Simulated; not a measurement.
# Relaxation of SrLuSb

Wanted: the geometry at rest of SrLuSb (a borrowed structure type, volume estimated), relaxing the atoms in a fixed cell, and its electronic structure there.

Program: an electronic-structure code. Level of theory: DFT, LDA, no spin polarisation, plane waves, PAW. These are calculated values, not measurements.

### Step 1. The cell

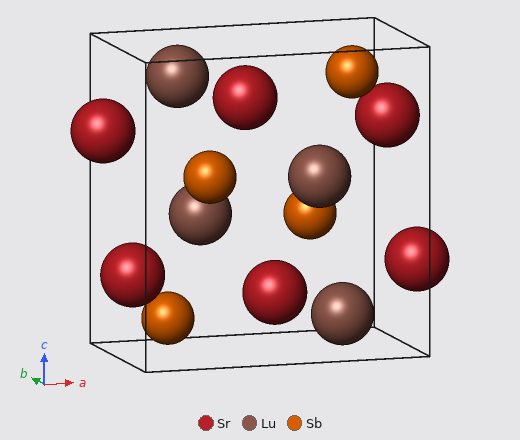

Viewed slightly off an axis; strontium red, lutetium brown, antimony orange.

The structure is orthorhombic, space group Pnma (No. 62). The conventional cell has a = 8.610 Å, b = 5.155 Å, c = 9.050 Å, α = 90.00°, β = 90.00°, γ = 90.00°. Sr (site symmetry m) is surrounded by 6 Lu at 3.53 to 4.06 Å and 6 Sb at 3.60 to 3.99 Å. Around Lu (site symmetry m) lie 4 Sb at 3.04 to 3.33 Å. Sb (site symmetry m) is surrounded by 4 Lu at 3.04 to 3.33 Å.

Symmetry-reduced, conventional setting; the input below types the cell that was run:

```cif
data_structure
_symmetry_space_group_name_H-M 'Pnma'
_symmetry_Int_Tables_number 62
_cell_length_a 8.6098
_cell_length_b 5.1553
_cell_length_c 9.0498
_cell_angle_alpha 90.000
_cell_angle_beta 90.000
_cell_angle_gamma 90.000
_cell_volume 401.69
loop_
_atom_site_label
_atom_site_type_symbol
_atom_site_symmetry_multiplicity
_atom_site_Wyckoff_symbol
_atom_site_fract_x
_atom_site_fract_y
_atom_site_fract_z
_atom_site_occupancy
Sr1 Sr 4 c 0.00340 0.25000 0.29090 1
Lu1 Lu 4 c 0.33900 0.75000 0.42430 1
Sb1 Sb 4 c 0.27520 0.25000 0.59270 1
```

It starts from an earlier solution of the starting cell (checkpoint.read).

### Step 2. The relaxation

Input file input.yaml:

```yaml
crystal:
  lattice:
    - [8.609792, 0.0, 0.0]
    - [0.0, 5.155321, 0.0]
    - [0.0, 0.0, 9.04983]
  atoms:
    - { symbol: Sr, position: [0.0034, 0.25, 0.2909] }
    - { symbol: Sr, position: [0.4966, 0.75, 0.7909] }
    - { symbol: Sr, position: [0.5034, 0.25, 0.2091] }
    - { symbol: Sr, position: [0.9966, 0.75, 0.7091] }
    - { symbol: Lu, position: [0.339, 0.75, 0.4243] }
    - { symbol: Lu, position: [0.161, 0.25, 0.9243] }
    - { symbol: Lu, position: [0.839, 0.75, 0.0757] }
    - { symbol: Lu, position: [0.661, 0.25, 0.5757] }
    - { symbol: Sb, position: [0.2752, 0.25, 0.5927] }
    - { symbol: Sb, position: [0.2248, 0.75, 0.0927] }
    - { symbol: Sb, position: [0.7752, 0.25, 0.9073] }
    - { symbol: Sb, position: [0.7248, 0.75, 0.4073] }
  symmetry: { tolerance: 0.0003 }
kpoints:
  mp_grid: { grid: [4, 4, 4], shift: [0, 0, 0] }
magnetization:
  spin_polarized: false
scf:
  occupations: { method: gaussian, width: 0.0437 }
  lower_state_search: "off"
hamiltonian:
  pseudopotentials: { kind: paw }
  xc: lda
basis:
  ecutwfc: 420
  fft_grid_basis: typed
relax:
  max_steps: 80
  f_tol: 0.03
output:
  forces: true
  stress: true
  eigenvalues: true
  bader: true
  populations: true
  elf: true
  write_potential: true
  volumetric_format: npy
  dos:
    e_range: [-12, 8]
    de: 0.05
    projected: { site_lists: { Lu: [Lu], Sb: [Sb], Sr: [Sr] } }
checkpoint:
  read: saved_state
```

The run is started by

```
$ dft run input.yaml --threads 2 --pin off --max-ram 2560MiB --backend cpu --events-out ev --progress --plain --runs-dir out
```

What it wrote, shortened:

```text
Warning: output.stress: scf.convergence.dr2_threshold = 1e-7 eV (the SCF's general default) is looser than the 1.2e-9 eV advised for a printed stress (1e-10 eV for each atom of the cell: 12). What an SCF threshold leaves in a stress goes as its square root, and in the free energy as the [...]
Warning: RAYON_NUM_THREADS=2 ignored (pool sized by the plan → 2); use --threads N
Lu: projections on atomic orbitals take those of the free atom [Kr 4d10] 4f14 5s2 5p6 5d1 6s2, of charge +0.00 (hamiltonian.pseudopotentials.projection_atoms); the dataset's partial waves leave at most 5.1e-5 of an orbital's norm unspanned inside its sphere
[...]
Pseudopotentials: kind: paw
Pseudopotential: Sr, paw, valence charge 10, recommended cutoff 420 eV (normal), Sr.paw
Pseudopotential: Lu, paw, valence charge 25, recommended cutoff 420 eV (normal), Lu.paw
Pseudopotential: Sb, paw, valence charge 15, recommended cutoff 420 eV (normal), Sb.paw
Functional definition: SPW92
[...]
Crystal: 12 atoms, lattice volume = 401.688 Å³
Basis set: ecut = 420 eV, 7879 PW (Γ)
Bands: 120, of which v1, the nominal top of the filled ones, is band 100 counted from 1 (99 counted from 0)
Symmetry: 8 space group operations
Space group: Pnma (ITA 62), of the structure as read, at distance tolerance 2.2e-3 Å
k-points: 27 of 64
[...]
SCF iter   1: F=—  HF=-97098.522311 eV  |F-HF|=—  |Δ(HF+E_count)|=         —  Δρ=1.92e-3  dr2=4.27e-2  ethr=1.92e-5  ⟨swp⟩=3.5  Hψ=24708  notcnv=0
[...]
relax step   1: F+E_penalty+E_count = -97098.51475816 eV  Δ(F+E_penalty+E_count) = +0.000e0 eV  max|allowed force component| = 6.451e-1 eV/Å  Δτ_max = 0.0000 Å  (9 SCF iters, accepted)
[...]
relax step   4: F+E_penalty+E_count = -97099.62821582 eV  Δ(F+E_penalty+E_count) = -5.974e-2 eV  max|allowed force component| = 1.115e-1 eV/Å  Δτ_max = 0.1451 Å  (7 SCF iters, dr2 threshold 1.26e-5 eV, accepted)
[...]
relax step   5: F+E_penalty+E_count = -97099.65587384 eV  Δ(F+E_penalty+E_count) = -2.766e-2 eV  max|allowed force component| = 6.727e-2 eV/Å  Δτ_max = 0.0684 Å  (7 SCF iters, dr2 threshold 3.30e-6 eV, accepted)
```

### Step 3. More of the same log

Output, continued:

```text
SCF iter   1: F=—  HF=-97099.662688 eV  |F-HF|=—  |Δ(HF+E_count)|=         —  Δρ=1.03e-3  dr2=2.25e-2  ethr=1.62e-5  ⟨swp⟩=5.0  Hψ=6631  notcnv=0  defer=286
preconditioner: auto → Kerker (q_TF=auto, 2.429 Å⁻¹)  [metal: Δε(μ)=0.006 eV  Ē_g=9.028 eV  σ=0.044 eV  W_gap=0.08  n_scr=90 (ndim 8)  ℏωp=20.3 eV  f_vac=0.000  D(μ)=18.22/eV (n_scr^D=154)]
SCF iter   2: F=—  HF=-97099.660271 eV  |F-HF|=—  |Δ(HF+E_count)|=   2.42e-3  Δρ=5.15e-4  dr2=6.63e-3  ethr=1.13e-5  ⟨swp⟩=1.0  Hψ=3726  notcnv=0  defer=286
SCF iter   3: F=—  HF=-97099.659515 eV  |F-HF|=—  |Δ(HF+E_count)|=   7.56e-4  Δρ=2.65e-4  dr2=2.88e-4  ethr=3.31e-6  ⟨swp⟩=2.1  Hψ=4402  notcnv=0  defer=286
SCF iter   4: F=—  HF=-97099.659400 eV  |F-HF|=—  |Δ(HF+E_count)|=   1.15e-4  Δρ=1.52e-4  dr2=1.38e-4  ethr=1.44e-7  ⟨swp⟩=3.0  Hψ=7921  notcnv=0  defer=286
SCF iter   5: F=—  HF=-97099.659360 eV  |F-HF|=—  |Δ(HF+E_count)|=   4.01e-5  Δρ=4.67e-5  dr2=2.06e-5  ethr=6.88e-8  ⟨swp⟩=2.0  Hψ=4196  notcnv=0  defer=286
SCF iter   6: F=—  HF=-97099.659356 eV  |F-HF|=—  |Δ(HF+E_count)|=   3.86e-6  Δρ=2.24e-5  dr2=2.89e-6  ethr=1.03e-8  ⟨swp⟩=2.0  Hψ=5671  notcnv=0  defer=286
SCF iter   7: F=-97099.659355 eV  HF=-97099.659355 eV  |F-HF|=4.50e-7  |Δ(HF+E_count)|=   3.06e-7  Δρ=8.75e-6  dr2=5.35e-7  ethr=6.02e-10  ⟨swp⟩=24.8  Hψ=45313  notcnv=0
SCF 6 converged in 7 iterations: F = -97099.659355 eV  dr2 = 5.35e-7
relax step   6: F+E_penalty+E_count = -97099.65935502 eV  Δ(F+E_penalty+E_count) = -3.481e-3 eV  max|allowed force component| = 2.022e-2 eV/Å  Δτ_max = 0.0174 Å  (7 SCF iters, dr2 threshold 1.20e-6 eV, accepted)
iter 1 solved again at ethr=2.68e-10 eV; its pass at ethr=3.10e-3 eV (dr2=5.36e-7 eV) is discarded
SCF iter   1: F=—  HF=-97099.659355 eV  |F-HF|=—  |Δ(HF+E_count)|=         —  Δρ=8.75e-6  dr2=5.35e-7  ethr=2.68e-10  ⟨swp⟩=1.0  Hψ=7668  notcnv=0
preconditioner: auto → Kerker (q_TF=auto, 2.429 Å⁻¹)  [metal: Δε(μ)=0.006 eV  Ē_g=9.020 eV  σ=0.044 eV  W_gap=0.07  n_scr=90 (ndim 8)  ℏωp=20.3 eV  f_vac=0.000  D(μ)=18.18/eV (n_scr^D=154)]
SCF iter   2: F=—  HF=-97099.659355 eV  |F-HF|=—  |Δ(HF+E_count)|=   8.36e-8  Δρ=5.67e-6  dr2=2.89e-7  ethr=2.68e-10  ⟨swp⟩=2.0  Hψ=4460  notcnv=0
SCF iter   3: F=—  HF=-97099.659355 eV  |F-HF|=—  |Δ(HF+E_count)|=   4.28e-8  Δρ=3.83e-6  dr2=1.60e-7  ethr=1.44e-10  ⟨swp⟩=2.6  Hψ=5310  notcnv=0
SCF iter   4: F=-97099.659355 eV  HF=-97099.659355 eV  |F-HF|=7.71e-9  |Δ(HF+E_count)|=   3.20e-8  Δρ=1.80e-6  dr2=1.78e-8  ethr=5.00e-11  ⟨swp⟩=12.4  Hψ=31043  notcnv=0
SCF 7 converged in 4 iterations: F = -97099.659355 eV  dr2 = 1.78e-8
relax step   7: F+E_penalty+E_count = -97099.65935530 eV  Δ(F+E_penalty+E_count) = -2.838e-7 eV  max|allowed force component| = 2.017e-2 eV/Å  Δτ_max = 0.0000 Å  (4 SCF iters, accepted)
SCF converged after 4 iterations
Free energy (F): -97099.659355 eV
Harris-Foulkes:  -97099.659355 eV  (|F-HF|=7.71e-9)
Internal energy: -97099.641998 eV  (E = F + TS)
E sigma→0 (E₀):  -97099.650677 eV
Entropy (-TS):   -0.017358 eV (-1.446 meV/atom)
Fermi energy:    9.874871 eV
--- Per-component energies (eV) ---
  E_band       = -1481.345954
  E_kinetic    = 3482.706212
  E_local      = -42550.481582  (includes V_loc(G=0)·N_el)
  E_nonlocal   = 4647.919541
  E_hartree    = 17892.966021
  E_xc         = -2096.275481
  E_vxc        = -2059.276699  (∫ρ·V_xc dr)
  E_paw        = -56647.626740  (= ΣΔE_a)
  E_vpaw       = -788.149476  (= ΣTr[D̂ρ^β])
  E_aug_tail   = 0.000107  (compensation charges beyond the density's cutoff)
  E_ewald      = -21841.536450
  E_core_change = 12.686375  (= ΣΔE_core)
  E_smearing   = -0.017358  (= −TS)
  E_closure    = -0.000000  (closes the sum)
  Σ components = -97099.659355   (vs F -97099.659355, Δ=0.00e0)
--- Forces (eV/Å), atoms counted from 1 ---
  atom   1  Sr     0.01148143     0.00000000    -0.00506532
  atom   2  Sr    -0.01148143    -0.00000000    -0.00506532
  atom   3  Sr     0.01148143    -0.00000000     0.00506532
  atom   4  Sr    -0.01148143     0.00000000     0.00506532
  atom   5  Lu     0.01042074     0.00000000    -0.00938217
  atom   6  Lu    -0.01042074     0.00000000    -0.00938217
  atom   7  Lu     0.01042074     0.00000000     0.00938217
  atom   8  Lu    -0.01042074     0.00000000     0.00938217
  atom   9  Sb    -0.02017480     0.00000000    -0.00315401
  atom  10  Sb     0.02017480     0.00000000    -0.00315401
  atom  11  Sb    -0.02017480     0.00000000     0.00315401
  atom  12  Sb     0.02017480     0.00000000     0.00315401
  max |Σ_I F_I| component: 5.20e-18 eV/Å
--- Stress (GPa, compression-positive) ---
       -4.166992       0.000000       0.000000
        0.000000      -6.721680       0.000000
        0.000000       0.000000      -3.066216
  P = ⅓ Tr σ = -4.6516 GPa (-46.516 kbar)
--- Band table (eV; the first three rows and the last of 27) ---
  k-point 0: bands = ["-47.0315", "-47.0315", "-47.0240", "-47.0240", "-26.0696", "-26.0675", "-26.0579", "-26.0558", "-18.8785", "-18.8746", "-18.8745", "-18.8724", "-18.8705", "-18.8693", "-18.8680", "-18.8662", "-18.8654", "-18.8645", "-18.8639", "-18.8619", "-18.8607", "-18.8584", "-18.8575", "-18.8571", "-18.8548", "-18.8536", "-18.8515", "-18.8512", "-17.7495", "-17.7460", "-17.7327", "-17.7319", "-17.7249", "-17.7187", "-17.7147", "-17.7107", "-17.6473", "-17.6457", "-17.6227", "-17.6183", "-8.1972", "-8.1862", "-8.1639", "-8.1563", "-8.1552", "-8.1127", "-8.0939", "-8.0908", "-8.0832", "-8.0709", "-8.0663", "-8.0632", "-0.1568", "0.4445", "0.4501", "0.4658", "4.1390", "4.1390", "4.1448", "4.1468", "4.1495", "4.1500", "4.1530", "4.1533", "4.1543", "4.1552", "4.1563", "4.1568", "4.1658", "4.1662", "4.1662", "4.1668", "4.1676", "4.1685", "4.1690", "4.1705", "4.1712", "4.1716", "4.1756", "4.1777", "4.1796", "4.1807", "4.1814", "4.1818", "5.3437", "6.0205", "6.1817", "6.6352", "6.8887", "7.3118", "7.3242", "7.4080", "7.4165", "7.4681", "7.7462", "8.0259", "8.9114", "9.0008", "9.5394", "9.8814", "9.9901", "10.2054", "10.3350", "10.3897", "10.4229", "10.6141", "10.8195", "11.0015", "11.0948", "11.2372", "11.3479", "11.4708", "11.5264", "11.5482", "12.1406", "12.3457", "12.5019", "12.5870", "12.8398", "12.9598"]
  k-point 1: bands = ["-47.0315", "-47.0315", "-47.0240", "-47.0240", "-26.0693", "-26.0679", "-26.0575", "-26.0561", "-18.8781", "-18.8753", "-18.8739", "-18.8719", "-18.8710", "-18.8697", "-18.8678", "-18.8663", "-18.8656", "-18.8647", "-18.8633", "-18.8620", "-18.8603", "-18.8587", "-18.8574", "-18.8571", "-18.8546", "-18.8538", "-18.8514", "-18.8512", "-17.7493", "-17.7469", "-17.7321", "-17.7314", "-17.7240", "-17.7196", "-17.7142", "-17.7113", "-17.6471", "-17.6460", "-17.6220", "-17.6189", "-8.1951", "-8.1878", "-8.1629", "-8.1568", "-8.1501", "-8.1219", "-8.0893", "-8.0860", "-8.0840", "-8.0716", "-8.0693", "-8.0655", "-0.0912", "0.2856", "0.4818", "0.5188", "4.1384", "4.1387", "4.1457", "4.1494", "4.1498", "4.1499", "4.1522", "4.1537", "4.1551", "4.1554", "4.1564", "4.1566", "4.1648", "4.1657", "4.1664", "4.1668", "4.1675", "4.1682", "4.1690", "4.1701", "4.1719", "4.1728", "4.1764", "4.1782", "4.1798", "4.1804", "4.1807", "4.1812", "5.4832", "6.1022", "6.3459", "6.3675", "6.7939", "7.1713", "7.2936", "7.3137", "7.4754", "7.4812", "7.7028", "7.7803", "9.1170", "9.5205", "9.7991", "9.9371", "10.0154", "10.2551", "10.2773", "10.3070", "10.4719", "10.5330", "10.5999", "10.8324", "10.8758", "11.0553", "11.2761", "11.5715", "11.5817", "11.6498", "12.0051", "12.4782", "12.5079", "12.5554", "12.7448", "12.7920"]
  k-point 2: bands = ["-47.0315", "-47.0315", "-47.0240", "-47.0240", "-26.0687", "-26.0687", "-26.0567", "-26.0567", "-18.8768", "-18.8768", "-18.8724", "-18.8724", "-18.8708", "-18.8708", "-18.8671", "-18.8671", "-18.8651", "-18.8651", "-18.8626", "-18.8626", "-18.8595", "-18.8595", "-18.8573", "-18.8573", "-18.8542", "-18.8542", "-18.8513", "-18.8513", "-17.7485", "-17.7485", "-17.7312", "-17.7312", "-17.7218", "-17.7218", "-17.7128", "-17.7128", "-17.6466", "-17.6466", "-17.6205", "-17.6205", "-8.1910", "-8.1910", "-8.1602", "-8.1602", "-8.1366", "-8.1366", "-8.0863", "-8.0863", "-8.0760", "-8.0760", "-8.0704", "-8.0704", "0.0793", "0.0793", "0.5139", "0.5139", "4.1383", "4.1383", "4.1480", "4.1480", "4.1494", "4.1494", "4.1546", "4.1546", "4.1552", "4.1552", "4.1567", "4.1567", "4.1649", "4.1649", "4.1667", "4.1667", "4.1676", "4.1676", "4.1693", "4.1693", "4.1727", "4.1727", "4.1784", "4.1784", "4.1792", "4.1792", "4.1807", "4.1807", "5.8654", "5.8654", "6.3725", "6.3725", "6.8237", "6.8237", "7.2944", "7.2944", "7.5255", "7.5255", "7.5959", "7.5959", "9.6056", "9.6056", "10.0860", "10.0860", "10.1531", "10.1531", "10.2525", "10.2525", "10.4475", "10.4475", "10.6231", "10.6231", "10.9317", "10.9317", "11.2025", "11.2025", "11.7583", "11.7583", "11.8744", "11.8744", "12.5805", "12.5805", "12.6200", "12.6200"]
  k-point 26: bands = ["-47.0278", "-47.0278", "-47.0278", "-47.0278", "-26.0624", "-26.0624", "-26.0624", "-26.0624", "-18.8728", "-18.8728", "-18.8728", "-18.8728", "-18.8664", "-18.8664", "-18.8664", "-18.8664", "-18.8634", "-18.8634", "-18.8634", "-18.8634", "-18.8597", "-18.8597", "-18.8597", "-18.8597", "-18.8515", "-18.8515", "-18.8515", "-18.8515", "-17.7496", "-17.7496", "-17.7496", "-17.7496", "-17.7267", "-17.7267", "-17.7267", "-17.7267", "-17.6223", "-17.6223", "-17.6223", "-17.6223", "-8.1977", "-8.1977", "-8.1977", "-8.1977", "-8.1067", "-8.1067", "-8.1067", "-8.1067", "-8.0708", "-8.0708", "-8.0708", "-8.0708", "0.4579", "0.4579", "0.4579", "0.4579", "4.1446", "4.1446", "4.1446", "4.1446", "4.1495", "4.1495", "4.1495", "4.1495", "4.1552", "4.1552", "4.1552", "4.1552", "4.1630", "4.1630", "4.1630", "4.1630", "4.1661", "4.1661", "4.1661", "4.1661", "4.1723", "4.1723", "4.1723", "4.1723", "4.1878", "4.1878", "4.1878", "4.1878", "5.7101", "5.7101", "5.7101", "5.7101", "7.2303", "7.2303", "7.2303", "7.2303", "7.5532", "7.5532", "7.5532", "7.5532", "9.4228", "9.4228", "9.4228", "9.4228", "9.9210", "9.9210", "9.9210", "9.9210", "10.8689", "10.8689", "10.8689", "10.8689", "11.4044", "11.4044", "11.4044", "11.4044", "12.3374", "12.3374", "12.3374", "12.3374", "12.5662", "12.5662", "12.5662", "12.5662"]
--- Relaxed structure (7 steps of the walk, 7 accepted, 0 SCFs on fresh bases) ---
  F+E_penalty+E_count = -97099.65935530 eV   max|allowed force component| = 2.017e-2 eV/Å
  atoms:
    - { symbol: Sr, position: [0.028835270578378938, 0.25, 0.33274968035243063] }
    - { symbol: Sr, position: [0.4711647294216211, 0.75, 0.8327496803524307] }
    - { symbol: Sr, position: [0.5288352705783789, 0.25, 0.16725031964756928] }
    - { symbol: Sr, position: [0.9711647294216212, 0.75, 0.6672503196475692] }
    - { symbol: Lu, position: [0.37298598029947805, 0.75, 0.4457000007551565] }
    - { symbol: Lu, position: [0.12701401970052198, 0.25, 0.9457000007551566] }
    - { symbol: Lu, position: [0.872985980299478, 0.75, 0.054299999244843404] }
    - { symbol: Lu, position: [0.627014019700522, 0.25, 0.5542999992448433] }
    - { symbol: Sb, position: [0.28399321835494085, 0.25, 0.6321516028386401] }
    - { symbol: Sb, position: [0.21600678164505918, 0.75, 0.13215160283864014] }
    - { symbol: Sb, position: [0.783993218354941, 0.25, 0.8678483971613599] }
    - { symbol: Sb, position: [0.7160067816450592, 0.75, 0.36784839716135986] }
--- Löwdin populations: 12 sites ---
  site symbol       q [e]
     0     Sr      8.6200
     1     Sr      8.6200
     2     Sr      8.6200
     3     Sr      8.6200
     4     Lu     25.1498
     5     Lu     25.1498
     6     Lu     25.1498
     7     Lu     25.1498
     8     Sb     15.7303
     9     Sb     15.7303
    10     Sb     15.7303
    11     Sb     15.7303
  spilling = 0.009999 (of n_electrons = 200.000000)
--- Bader charges: 12 sites ---
  site symbol  charge [e]  shift [e]
     0     Sr      1.0745     0.0000
     1     Sr      1.0745     0.0000
     2     Sr      1.0745     0.0000
     3     Sr      1.0745     0.0000
     4     Lu      0.8467     0.0000
     5     Lu      0.8467     0.0000
     6     Lu      0.8467     0.0000
     7     Lu      0.8467     0.0000
     8     Sb     -1.9212     0.0000
     9     Sb     -1.9211     0.0000
    10     Sb     -1.9212     0.0000
    11     Sb     -1.9212     0.0000
  estimated error of the sums over rays = 6.7e-4 e
```

Wall time 15 min (2 threads of Arm Neoverse N1, shared host); peak memory 1.4 GiB.

The steps of the relaxation:

```csv
step,energy from step 1 (eV/cell),largest force component (eV/Å)
1,0.0000,0.6451
2,-0.6667,0.3349
3,-1.0537,0.2161
4,-1.1135,0.1115
5,-1.1411,0.0673
6,-1.1446,0.0202
7,-1.1446,0.0202
```

Step 1 is the start. Step 7 solves the same geometry again.

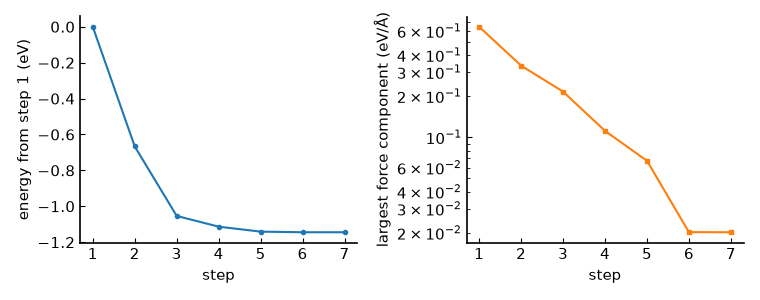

Energy and largest force along the relaxation.

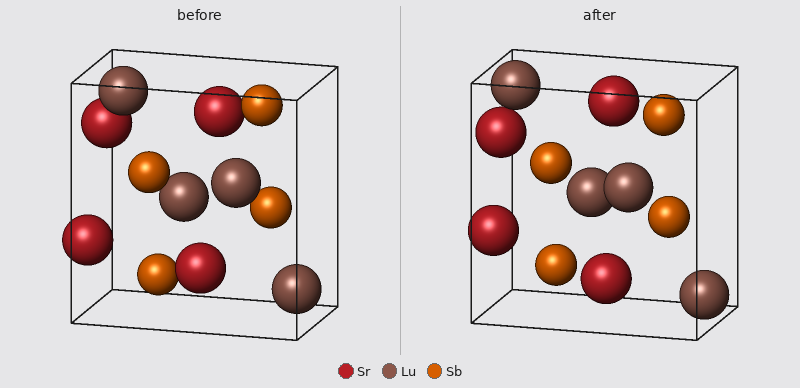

Before and after, at one scale. Each atom of the cell is drawn once.

The largest move, 0.44 Å, is shared by several atoms, Sr4 among them.

### Step 4. Density of states

Counts of states in windows (eV from the Fermi level; tetrahedra), total and projected:

```csv
from,to,total,Lu d,Lu f,Sb p
-6.0,-5.0,56.00,0.01,56.00,0.06
-5.0,-4.0,3.19,0.31,0.02,1.63
-4.0,-3.0,5.74,0.89,0.02,3.09
-3.0,-2.0,14.97,2.81,0.03,10.80
-2.0,-1.0,0.08,0.01,0.00,0.06
-1.0,0.0,7.63,4.16,0.00,0.48
0.0,1.0,12.90,7.60,0.00,0.84
1.0,2.0,13.25,6.47,0.00,0.98
```

The bands computed are complete only to about 2.5 eV above the Fermi level.

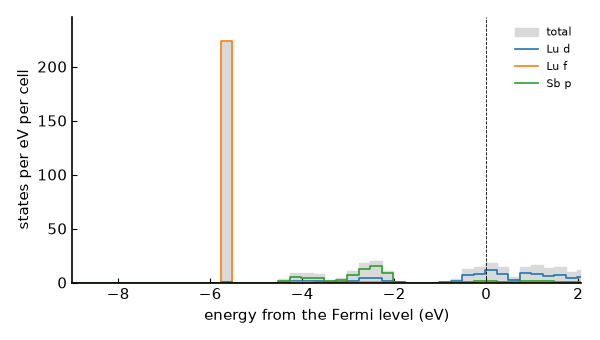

Total and projected density of states, in bins of 0.25 eV.

### Step 5. Charges

Gathered by element (positive charge: electrons given up): Löwdin charges also hold the electrons that the projection spills.

```csv
element,atoms,Bader charge (e),Bader volume (Å³),Löwdin charge (e)
Sr,4,+1.07,25.5,+1.38
Lu,4,+0.85,26.1,-0.15
Sb,4,-1.92,48.8,-0.73
```

Löwdin charges rest on a small set of atomic orbitals that misses 1.0 % of the electrons, so they need not add up to the cell's charge and can differ from Bader's even in sign.

(Part 1 of 2 ends here.)
